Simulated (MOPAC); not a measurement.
# A workflow on C2H2S− (SMILES C=[C][S-])

Aim: a structure relaxation (doublet C2H2S−, PM6), then a structure relaxation (doublet C2H2S−, PM6), then a calculation of the kind “saddle” (doublet C2H2S−, PM6), then a saddle-point search (doublet C2H2S−, PM6), then vibrational wavenumbers (doublet C2H2S−, PM6), then the intrinsic reaction coordinate (doublet C2H2S−, PM6) of C2H2S. 

Program for the calculation: MOPAC 23.2.5.

### 1 The structure to begin with

C2H2S− has 5 atoms, charge -1, and is taken as a doublet. As SMILES, `C=[C][S-]`. Geometry: relaxed at GFN2-xTB. The run starts from this shape.

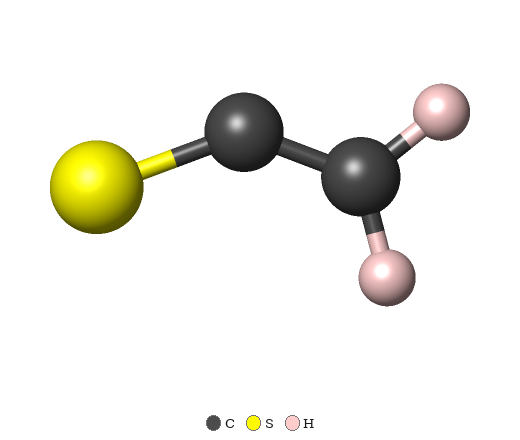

Viewed from a chosen angle; carbon dark grey, sulfur yellow, hydrogen pink.

### 2 A geometry optimisation at PM6 (run 1)

mol.mop reads:

```
cycles=200 charge=-1 rhf gnorm=0.2 doublet open(1,1) pm6 threads=1 aux(precision=6)
PM6 optimise
C=[C][S-]
C      0.540740 +1    -0.202790 +1    -0.005130 +1
C     -0.712310 +1    -0.058610 +1     0.375730 +1
S     -2.049070 +1     0.827820 +1    -0.044820 +1
H      1.022830 +1     0.340820 +1    -0.829520 +1
H      1.197810 +1    -0.907250 +1     0.503740 +1
```

Launch:

```
mopac mol.mop
```

mol.out:

```text
MOPAC v23.2.5
PM6 CALCULATION RESULTS
[...]
 *  GNORM      - EXIT WHEN GRADIENT NORM DROPS BELOW 0.200
[...]
           Empirical Formula: C2 H2 S  =     5 atoms
      MOLECULAR POINT GROUP   :   Cs
[...]
 CYCLE:     1 TIME:   0.008 TIME LEFT:  2.00D  GRAD.:   104.872 HEAT:  19.91357
[...]
 CYCLE:    20 TIME:   0.008 TIME LEFT:  2.00D  GRAD.:     0.153 HEAT:  13.36982
[...]
     SCF FIELD WAS ACHIEVED
[...]
          FINAL HEAT OF FORMATION =         13.36982 KCAL/MOL =      55.93934 KJ/MOL
          COSMO AREA              =         93.39 SQUARE ANGSTROMS
          COSMO VOLUME            =         76.15 CUBIC ANGSTROMS
          GRADIENT NORM           =          0.15290          =       0.06838 PER ATOM
          IONIZATION POTENTIAL    =          1.988138 EV          STATE:   1 DOUBLET B2
          HOMO (SOMO) LUMO (EV)   =       -2.864 (  2.108)  6.696
          NO. OF FILLED LEVELS    =          8
          AND NO. OF OPEN LEVELS  =          1
          MOLECULAR WEIGHT        =         58.0978         POINT GROUP:  C2v
[...]
              NET ATOMIC CHARGES AND DIPOLE CONTRIBUTIONS
  ATOM NO.   TYPE          CHARGE      No. of ELECS.   s-Pop       p-Pop       d-Pop
    1          C          -0.543984        4.5440     1.08027     3.46371
    2          C          -0.084722        4.0847     1.11833     2.96640
    3          S          -0.617314        6.6173     1.95051     4.52001     0.14679
    4          H           0.123008        0.8770     0.87699
    5          H           0.123012        0.8770     0.87699
 DIPOLE           X         Y         Z       TOTAL
 POINT-CHG.     0.854    -0.310    -0.022     0.909
 HYBRID         0.260    -0.094    -0.007     0.276
 SUM            1.114    -0.404    -0.029     1.185
[...]
 * JOB ENDED NORMALLY *
[...]
```

Wall time 0.24 s (1 thread of Intel Xeon Platinum 8488C (Sapphire Rapids), shared host).

Steps, from the record of the run:

| step | energy from the first frame kept (eV) | largest force (eV/Å) |
| --- | --- | --- |
| 0 | 0.0000 | 3.1732 |
| 1 | -0.0202 | 2.2670 |
| 2 | -0.0633 | 1.8549 |
| 3 | -0.1094 | 2.7736 |
| 4 | -0.1530 | 1.5072 |
| 5 | -0.1713 | 1.1975 |
| 6 | -0.1826 | 0.7994 |
| 7 | -0.1962 | 0.8852 |
| 8 | -0.2137 | 0.4510 |
| 9 | -0.2357 | 0.3808 |
| 10 | -0.2566 | 0.7434 |
| 11 | -0.2654 | 0.7624 |
| 12 | -0.2705 | 0.3408 |
| 13 | -0.2796 | 0.2323 |
| 14 | -0.2820 | 0.6226 |
| 15 | -0.2836 | 0.0733 |
| 16 | -0.2837 | 0.0611 |
| 17 | -0.2837 | 0.0453 |
| 18 | -0.2838 | 0.0130 |
| 19 | -0.2838 | 0.0050 |

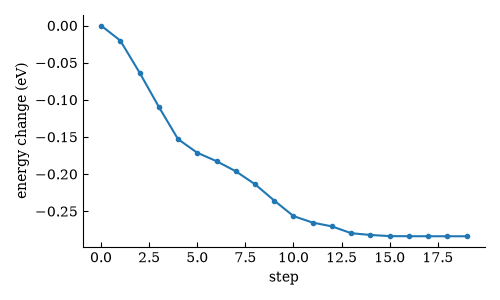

Energy along the run.

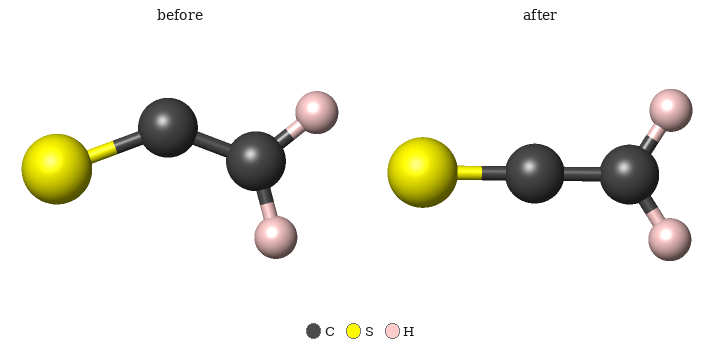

Before and after, at one scale.

After the run. Bond lengths: C1–C2 1.323 Å, C2–S3 1.567 Å, C1–H4 1.071 Å, C1–H5 1.071 Å. Angles: C1–C2–S3 180.0°, C2–C1–H4 122.5°, C2–C1–H5 122.5°, H4–C1–H5 115.0°.

### 3 Base: a geometry optimisation at PM6 (run 2)

job.mop reads:

```
PM6 RHF CHARGE=-1 OPEN(1,1) CYCLES=200 DOUBLET GNORM=0.2 AUX(PRECISION=6) THREADS=1


C      0.540740 +1    -0.202790 +1    -0.005130 +1
C     -0.712310 +1    -0.058610 +1     0.375730 +1
S     -2.049070 +1     0.827820 +1    -0.044820 +1
H      1.022830 +1     0.340820 +1    -0.829520 +1
H     -1.031299 +1    -0.655740 +1     1.186879 +1
```

Launch:

```
mopac job.mop
```

job.out:

```text
MOPAC v23.2.5
PM6 CALCULATION RESULTS
[...]
 *  GNORM      - EXIT WHEN GRADIENT NORM DROPS BELOW 0.200
[...]
           Empirical Formula: C2 H2 S  =     5 atoms
      MOLECULAR POINT GROUP   :   Cs
[...]
 CYCLE:     1 TIME:   0.129 TIME LEFT:  2.00D  GRAD.:   544.693 HEAT:  51.10959
[...]
 CYCLE:    29 TIME:   0.012 TIME LEFT:  2.00D  GRAD.:     0.081 HEAT:  31.35218
[...]
     SCF FIELD WAS ACHIEVED
[...]
          FINAL HEAT OF FORMATION =         31.35203 KCAL/MOL =     131.17688 KJ/MOL
          COSMO AREA              =         94.48 SQUARE ANGSTROMS
          COSMO VOLUME            =         78.43 CUBIC ANGSTROMS
          GRADIENT NORM           =          0.08137          =       0.03639 PER ATOM
          IONIZATION POTENTIAL    =          3.867866 EV          STATE:   1 DOUBLET A'
          HOMO (SOMO) LUMO (EV)   =       -2.942 (  0.511)  6.139
          NO. OF FILLED LEVELS    =          8
          AND NO. OF OPEN LEVELS  =          1
          MOLECULAR WEIGHT        =         58.0978         POINT GROUP:  Cs
[...]
              NET ATOMIC CHARGES AND DIPOLE CONTRIBUTIONS
  ATOM NO.   TYPE          CHARGE      No. of ELECS.   s-Pop       p-Pop       d-Pop
    1          C          -0.460508        4.4605     1.18207     3.27844
    2          C           0.082783        3.9172     1.10992     2.80729
    3          S          -0.892722        6.8927     1.97136     4.86712     0.05424
    4          H           0.156995        0.8430     0.84300
    5          H           0.113451        0.8865     0.88655
 DIPOLE           X         Y         Z       TOTAL
 POINT-CHG.     2.332    -1.892     1.125     3.207
 HYBRID         0.095     0.220    -0.290     0.376
 SUM            2.428    -1.672     0.834     3.064
[...]
 * JOB ENDED NORMALLY *
[...]
```

Wall time 0.56 s (1 thread of Intel Xeon Platinum 8488C (Sapphire Rapids), shared host).

Steps, from the record of the run:

| step | energy from the first frame kept (eV) | largest force (eV/Å) |
| --- | --- | --- |
| 0 | 0.0000 | 16.1191 |
| 2 | -0.2213 | 5.1068 |
| 4 | -0.4871 | 3.2484 |
| 6 | -0.7092 | 4.3201 |
| 8 | -0.7807 | 3.5367 |
| 10 | -0.8134 | 0.4094 |
| 12 | -0.8262 | 0.6328 |
| 14 | -0.8508 | 0.5135 |
| 16 | -0.8554 | 0.3273 |
| 18 | -0.8563 | 0.0659 |
| 20 | -0.8565 | 0.0557 |
| 22 | -0.8566 | 0.0391 |
| 24 | -0.8567 | 0.0188 |
| 26 | -0.8568 | 0.0154 |
| 28 | -0.8568 | 0.0024 |

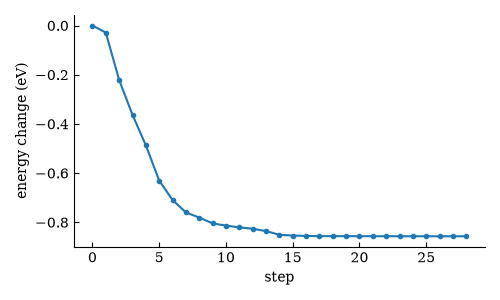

Energy along the run.

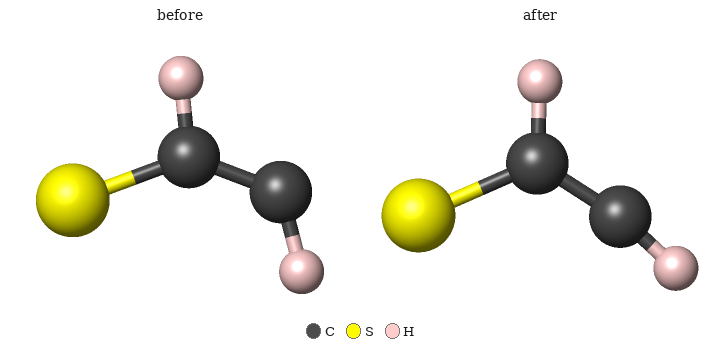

Before and after, at one scale.

After the run. Bond lengths: C1–C2 1.320 Å, C2–S3 1.736 Å, C1–H4 1.015 Å, C2–H5 1.091 Å. Angles: C1–C2–S3 123.7°, C1–C2–H5 120.8°, S3–C2–H5 115.5°, C2–C1–H4 169.8°.

### 4 A calculation of the kind “saddle” at PM6 (run 3)

calc.mop reads:

```
RHF DOUBLET SADDLE OPEN(1,1) CHARGE=-1 XYZ PM6 AUX(PRECISION=6) THREADS=1
job C2H2S

C      0.591607    -0.241598     0.015025
C     -0.652335     0.208803     0.047551
S     -2.124724     0.742590     0.085671
H      1.307592     0.097690    -0.705445
H      0.957093    -0.972595     0.707033

C      0.467860    -0.073607    -0.120814
C     -0.722666    -0.116982     0.446565
S     -2.069042     0.852951    -0.064202
H      1.309377     0.083973    -0.665249
H     -0.917870    -0.785077     1.286739
```

Launch:

```
mopac calc.mop
```

calc.out:

```text
MOPAC v23.2.5
PM6 CALCULATION RESULTS
[...]
           Empirical Formula: C2 H2 S  =     5 atoms
      MOLECULAR POINT GROUP   :   C2v
[...]
 GRADIENT NORM       0.097036
[...]
 GRADIENT NORM       3.398273
[...]
 GRADIENT NORM      62.844871
[...]
     SCF FIELD WAS ACHIEVED
[...]
          FINAL HEAT OF FORMATION =         71.61547 KCAL/MOL =     299.63912 KJ/MOL
          COSMO AREA              =         94.35 SQUARE ANGSTROMS
          COSMO VOLUME            =         77.47 CUBIC ANGSTROMS
          GRADIENT NORM           =          8.88367          =       3.97290 PER ATOM
  TO REDUCE GNORM FURTHER, TRY ADDING KEYWORD 'NOANCI' AND RE-RUN THE JOB
          IONIZATION POTENTIAL    =          2.268460 EV          STATE:   1 DOUBLET A'
          HOMO (SOMO) LUMO (EV)   =       -3.016 (  1.836)  6.279
          NO. OF FILLED LEVELS    =          8
          AND NO. OF OPEN LEVELS  =          1
          MOLECULAR WEIGHT        =         58.0978         POINT GROUP:  Cs
[...]
              NET ATOMIC CHARGES AND DIPOLE CONTRIBUTIONS
  ATOM NO.   TYPE          CHARGE      No. of ELECS.   s-Pop       p-Pop       d-Pop
    1          C          -0.708201        4.7082     1.14340     3.56480
    2          C           0.062296        3.9377     1.14716     2.79055
    3          S          -0.790883        6.7909     1.96442     4.74674     0.07972
    4          H           0.170352        0.8296     0.82965
    5          H           0.266436        0.7336     0.73356
 DIPOLE           X         Y         Z       TOTAL
 POINT-CHG.     1.232    -1.682     1.367     2.493
 HYBRID         0.299     0.146    -0.261     0.423
 SUM            1.530    -1.537     1.106     2.434
[...]
 * JOB ENDED NORMALLY *
[...]
```

Run time: 9.9 s. Hardware: 1 thread of Intel Xeon Platinum 8488C (Sapphire Rapids), shared host.

### 5 Base: a saddle-point search at PM6 (run 4)

mol.mop reads:

```
PM6 CYCLES=150 CHARGE=-1 DOUBLET TS RHF GNORM=0.1 AUX(PRECISION=6) T=10M THREADS=1
C2H2S

C 0.386852 1 -0.140429 1 0.040916 1
C -0.883676 1 0.153345 1 0.215204 1
S -2.356813 1 0.875752 1 -0.003171 1
H 1.338376 1 -0.161490 1 -0.287863 1
H -0.445651 1 -0.783212 1 1.059230 1
```

Launch:

```
mopac mol.mop
```

mol.out:

```text
MOPAC v23.2.5
PM6 CALCULATION RESULTS
[...]
 *  GNORM      - EXIT WHEN GRADIENT NORM DROPS BELOW 0.100
[...]
           Empirical Formula: C2 H2 S  =     5 atoms
      MOLECULAR POINT GROUP   :   Cs
[...]
 CYCLE:     1 TIME:   0.109 TIME LEFT: 10.00M  GRAD.:    62.051 HEAT:  71.67846
[...]
 CYCLE:     6 TIME:   0.008 TIME LEFT: 10.00M  GRAD.:     0.057 HEAT:  73.24775
[...]
     SCF FIELD WAS ACHIEVED
[...]
          FINAL HEAT OF FORMATION =         73.24772 KCAL/MOL =     306.46848 KJ/MOL
          COSMO AREA              =         94.21 SQUARE ANGSTROMS
          COSMO VOLUME            =         77.34 CUBIC ANGSTROMS
          GRADIENT NORM           =          0.05733          =       0.02564 PER ATOM
          IONIZATION POTENTIAL    =          1.993448 EV          STATE:   1 DOUBLET A'
          HOMO (SOMO) LUMO (EV)   =       -2.992 (  2.010)  6.329
          NO. OF FILLED LEVELS    =          8
          AND NO. OF OPEN LEVELS  =          1
          MOLECULAR WEIGHT        =         58.0978         POINT GROUP:  Cs
[...]
              NET ATOMIC CHARGES AND DIPOLE CONTRIBUTIONS
  ATOM NO.   TYPE          CHARGE      No. of ELECS.   s-Pop       p-Pop       d-Pop
    1          C          -0.716515        4.7165     1.13690     3.57961
    2          C           0.019955        3.9800     1.15294     2.82710
    3          S          -0.770983        6.7710     1.96272     4.71659     0.09167
    4          H           0.170205        0.8298     0.82979
    5          H           0.297338        0.7027     0.70266
 DIPOLE           X         Y         Z       TOTAL
 POINT-CHG.     1.139    -1.640     1.335     2.402
 HYBRID         0.268     0.192    -0.309     0.452
 SUM            1.407    -1.448     1.025     2.264
[...]
 * JOB ENDED NORMALLY *
[...]
```

It took 0.18 s on 1 thread of Intel Xeon Platinum 8488C (Sapphire Rapids), shared host.

Step by step:

| step | energy from the first frame kept (eV) | largest force (eV/Å) |
| --- | --- | --- |
| 0 | 0.0000 | 1.6452 |
| 1 | 0.0639 | 1.7742 |
| 2 | 0.0689 | 0.4698 |
| 3 | 0.0681 | 0.0952 |
| 4 | 0.0681 | 0.0191 |
| 5 | 0.0681 | 0.0016 |

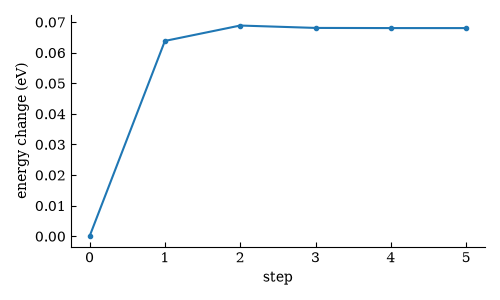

Energy along the run.

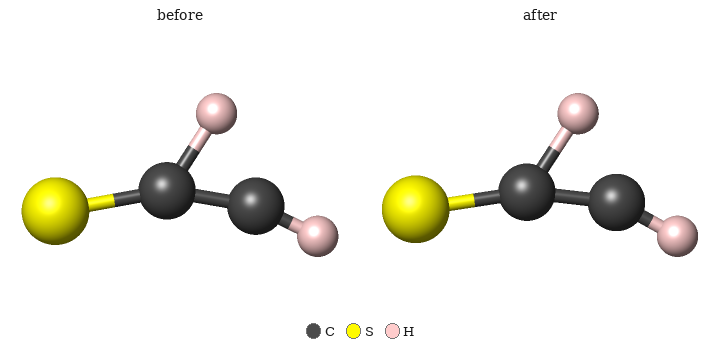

Before and after, at one scale.

After the run. Bond lengths: C1–C2 1.317 Å, C2–S3 1.642 Å, C1–H4 1.018 Å. Angles: C1–C2–S3 164.7°, C2–C1–H4 157.7°. A long bond or contact: C2–H5 1.365 Å.

### 6 Base: the harmonic vibrations at PM6 (run 5)

job.mop reads:

```
PM6 RHF OPEN(1,1) CHARGE=-1 FORCE DOUBLET AUX(PRECISION=9) THREADS=1
C2H2S, PM6

C 0.385441 1 -0.161765 1 0.068798 1
C -0.881955 1 0.178433 1 0.185715 1
S -2.359787 1 0.870883 1 0.003377 1
H 1.333032 1 -0.151239 1 -0.304318 1
H -0.424605 1 -0.778954 1 1.044306 1
```

Launch:

```
mopac job.mop
```

job.out:

```text
MOPAC v23.2.5
PM6 CALCULATION RESULTS
[...]
           Empirical Formula: C2 H2 S  =     5 atoms
      MOLECULAR POINT GROUP   :   Cs
[...]
 DIPOLE           X         Y         Z       TOTAL
 POINT-CHG.   -10.381    -3.027    -0.001    10.813
 HYBRID        -0.236     0.386     0.000     0.452
 SUM          -10.616    -2.641    -0.001    10.940
          GRADIENT NORM =   0.05579
[...]
         ENERGY IS NOT MEANINGFULL. ZERO POINT ENERGY PRINTED
[...]
 FREQUENCY         -2532.83         C 2 -- H 5         -52.2% (-90.1%)     35.2%
[...]
 FREQUENCY           311.67         C 2 -- H 5         +47.1% (151.8%)     31.6%
[...]
 FREQUENCY           792.64         C 1 -- H 4         +97.4% ( 90.5%)      0.5%
[...]
 FREQUENCY          2385.92         C 2 -- H 5         +50.0% ( 98.3%)     81.4%
[...]
 FREQUENCY          2803.90         C 1 -- H 4         +87.5% ( 97.8%)     99.9%
[...]
 FREQUENCY          4172.78         C 1 -- C 2         +48.8% ( 98.6%)    100.0%
[...]
           FORCE CONSTANT IN CARTESIAN COORDINATES (Millidynes/A)
    ATOM   CHEMICAL       X               Y               Z
   NUMBER   SYMBOL  FORCE CONSTANT  FORCE CONSTANT  FORCE CONSTANT
      1       C       63.045710       -1.251755        0.759757
      2       C       60.686209       -1.068000        0.617071
      3       S        4.358658        0.416275        0.107231
      4       H        4.002983        0.824856        0.200569
      5       H       -3.065512        3.244661        0.035177
[...]
 * JOB ENDED NORMALLY *
[...]
```

Wall time 0.28 s (1 thread of Intel Xeon Platinum 8488C (Sapphire Rapids), shared host).

### 7 Base: the intrinsic reaction coordinate at PM6 (path step 0.2 angstrom) (run 6)

mol.mop reads:

```
RHF DOUBLET X-PRIORITY=0.2 CHARGE=-1 IRC=1* CYCLES=60 PM6 AUX(PRECISION=9) THREADS=1
C2H2S charge -1

C      0.385441 +1    -0.161765 +1     0.068798 +1
C     -0.881955 +1     0.178433 +1     0.185715 +1
S     -2.359787 +1     0.870883 +1     0.003377 +1
H      1.333032 +1    -0.151239 +1    -0.304318 +1
H     -0.424605 +1    -0.778954 +1     1.044306 +1
```

Launch:

```
mopac mol.mop
```

mol.out:

```text
MOPAC v23.2.5
PM6 CALCULATION RESULTS
[...]
          CARTESIAN COORDINATES
    NO.       ATOM           X           Y           Z
     1         C          0.3854     -0.1618      0.0688
     2         C         -0.8820      0.1784      0.1857
     3         S         -2.3598      0.8709      0.0034
     4         H          1.3330     -0.1512     -0.3043
     5         H         -0.4246     -0.7790      1.0443
           Empirical Formula: C2 H2 S  =     5 atoms
      MOLECULAR POINT GROUP   :   Cs
[...]
 DIPOLE           X         Y         Z       TOTAL
 POINT-CHG.   -10.381    -3.027    -0.001    10.813
 HYBRID        -0.235     0.386     0.000     0.452
 SUM          -10.616    -2.640    -0.001    10.939
          GRADIENT NORM =   0.05859
[...]
     POINT   POTENTIAL  +  ENERGY LOST   =   TOTAL      ERROR    REF%   MOVEMENT
       1      73.24771      0.00000         73.24771   0.00000     1   %  0.0000
[...]
     POINT   POTENTIAL  +  ENERGY LOST   =   TOTAL      ERROR    REF%   MOVEMENT
       1      73.24895      0.00000         73.24895   0.00000     1   %  0.0000
[...]
 * JOB ENDED NORMALLY *
[...]
```

Run time: 8.7 s. Hardware: 1 thread of Intel Xeon Platinum 8488C (Sapphire Rapids), shared host.

Steps, from the record of the run:

| step | energy from the first frame kept (eV) |
| --- | --- |
| 0 | 0.0000 |
| 1 | 0.0114 |
| 2 | 0.0367 |
| 3 | 0.0791 |
| 4 | 0.1431 |
| 5 | 0.2367 |
| 6 | 0.3865 |
| 7 | 0.6064 |
| 8 | 0.8462 |
| 9 | 1.1767 |
| 10 | 1.5574 |
| 11 | 1.8157 |
| 12 | 1.4799 |
| 13 | 0.8810 |
| 14 | 0.3452 |
| 15 | -0.0683 |
| 16 | -0.3670 |
| 17 | -0.5731 |
| 18 | -0.7048 |
| 19 | -0.7713 |

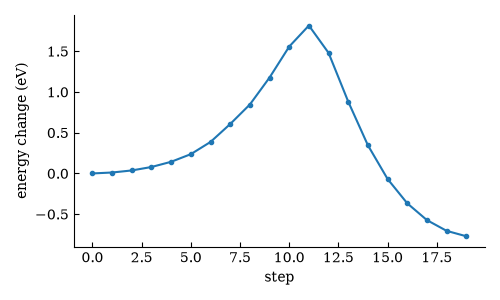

Energy along the run.

### 8 Results

| quantity | value |
| --- | --- |
| run 1, PM6: heat of formation | 13.4 kcal/mol |
| base, run 2: heat of formation | 31.4 kcal/mol |
| run 3, PM6: heat of formation | 71.6 kcal/mol |
| base, run 4: heat of formation | 73.2 kcal/mol |
| base, run 5: heat of formation | 73.2 kcal/mol |
| base, run 5: lowest harmonic wavenumber | 2533i cm⁻¹ (imaginary) |
| base, run 5: highest harmonic wavenumber | 4173 cm⁻¹ |
| base, run 6: heat of formation | 73.2 kcal/mol |

In words: The optimisation (run 1, PM6) took 19 steps and changed the energy by -0.284 eV. The optimisation (base, run 2) took 28 steps and changed the energy by -0.857 eV. 1 mode is imaginary (lowest 2533i cm⁻¹): a first-order saddle point.
